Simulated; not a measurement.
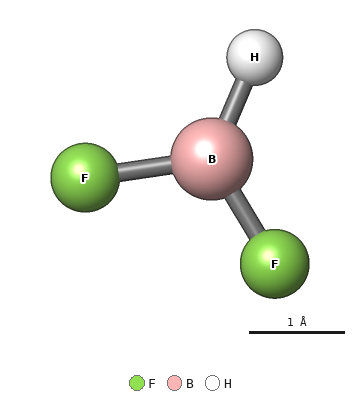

Figure 1. The input geometry (ball-and-stick view, seen on its broad side). Bond lengths as drawn: B–F 1.29 to 1.35 Å and B–H 1.16 Å.

**Run report: BHF$_{2}$, single-point calculation**

System: BHF$_{2}$.
Method: B2PLYP/pcseg-1, RKS.

## The input
```yaml
basis:
  gaussian:
    orbitals: pcseg-1.json
    ghost_atoms: [{symbol: C, position_ang: [-0.579200, 1.833560, -0.298250]}, {symbol: O, position_ang: [0.123240, 1.111790, 0.755260]}, {symbol: H, position_ang: [-1.559710, 1.374520, -0.412340]}, {symbol: H, position_ang: [-0.705260, 2.865750, 0.024790]}, {symbol: H, position_ang: [-0.037700, 1.797180, -1.242460]}, {symbol: H, position_ang: [1.004250, 1.510020, 0.909880]}, {symbol: H, position_ang: [0.225040, 0.150420, 0.495790]}]
crystal:
  periodic: [false, false, false]
  atoms:
    - {symbol: F, position_ang: [-0.218090, -3.413730, 0.911530]}
    - {symbol: B, position_ang: [0.440540, -2.972430, -0.104320]}
    - {symbol: F, position_ang: [0.538250, -1.630600, -0.114600]}
    - {symbol: H, position_ang: [0.911220, -3.618780, -0.946980]}
hamiltonian:
  xc: {name: B2PLYP}
correlation:
  frozen_orbitals: {B: 1, F: 1, H: 0}
```

Launch command:
```bash
dft run run.yaml --threads 1 --pin off --max-ram 2610MiB --events-out events.jsonl --progress --plain --runs-dir runs
```

## What the program printed
```
Functional definition: B2PLYP
  name "B2PLYP"
  parameter a = 0.53
  parameter c = 0.27
  exchange = (1 - a)*b88_x + a*exact_x
  correlation = (1 - c)*lyp_c + c*(mp2_os + mp2_ss)
892 factors; integrals over basis functions are off by at most 1.5e-3 eV
mean field evaluation 1: about -6117.5873 eV, gradient 3.3e1 eV
mean field evaluation 2: about -6117.5902 eV, gradient 3.3e1 eV
mean field evaluation 4: about -6119.1993 eV, gradient 9.6e-1 eV
mean field evaluation 8: about -6119.2016 eV, gradient 8.7e-3 eV
mean field evaluation 16: about -6119.2016 eV, gradient 2.0e-6 eV
mean field -6119.20161163 eV, -224.8765114834 hartree, gradient 2.0e-6 eV, S^2 0.000000; 0 other end points of the search recorded, 0 dependent functions left out
3 core orbitals not correlated: weight in the atoms' cores, before any rotation towards them, 1.000 or more for the frozen orbitals, at most 0.000 for the correlated occupied ones
reference -6119.20174189 eV, -224.8765162706 hartree; 9, 9 occupied and 88, 88 virtual orbitals, 892 factors
second order -14.64002497 eV of doubles, -0.00000000 eV of singles
Total energy: -6123.15454863 eV, -225.0217792390 hartree
```

## Results in brief

```csv
quantity,value
outcome,converged
total energy,−225.021779 hartree
SCF energy,−224.876516 hartree
basis functions,100
SCF solution under orbital rotations,stable
hardware,"1 thread of Intel Xeon @ 2.70GHz, 189 GiB of memory available, shared host"
wall time,4.5 s
peak memory,0.14 GiB
```
